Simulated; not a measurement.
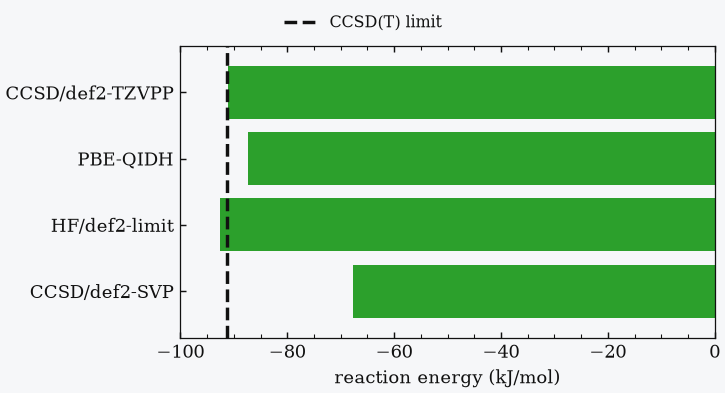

Electronic reaction energy of CHCl₂FO (OC(F)(Cl)Cl) + H₂ ([H][H]) → CH₂Cl₂O (OC(Cl)Cl) + HF (F) (SMILES in brackets) at several levels (functionals in def2-TZVPP unless a basis is named), isolated molecules at PBE0-D4 triple-zeta geometries, minima by their frequencies, no zero-point or thermal terms. The line is frozen-core CCSD(T) at the basis limit (MP2 extrapolated from triple and quadruple zeta, plus CCSD(T) less MP2 in a smaller set). PBE-QIDH holds a correlation term that converges slowly with the basis, so part of the distance to the limit is basis error. No dispersion term is added to PBE-QIDH. The distance of CCSD/def2-TZVPP and CCSD/def2-SVP to the limit includes basis error. The limit lies 4.3 kJ/mol from CCSD(T)/def2-TZVPP, so the line itself is uncertain by a part of that.

What do zero-point energy and temperature add?

Answer. Zero-point change 21.3 kJ/mol; at 298.15 K and 1 bar the CCSD(T) limit plus thermal terms gives an enthalpy of reaction of −71.9 and a free energy of −80.1 kJ/mol (harmonic PBE0-D4 modes, ideal gas).

Give the values.

Answer.
```tsv
level	kJ/mol	less CCSD(T) limit
CCSD/def2-TZVPP	−91.1	0.2
PBE-QIDH	−87.3	3.9
HF/def2-limit	−92.6	−1.4
CCSD/def2-SVP	−67.8	23.5
CCSD(T) limit	−91.3	0.0
```
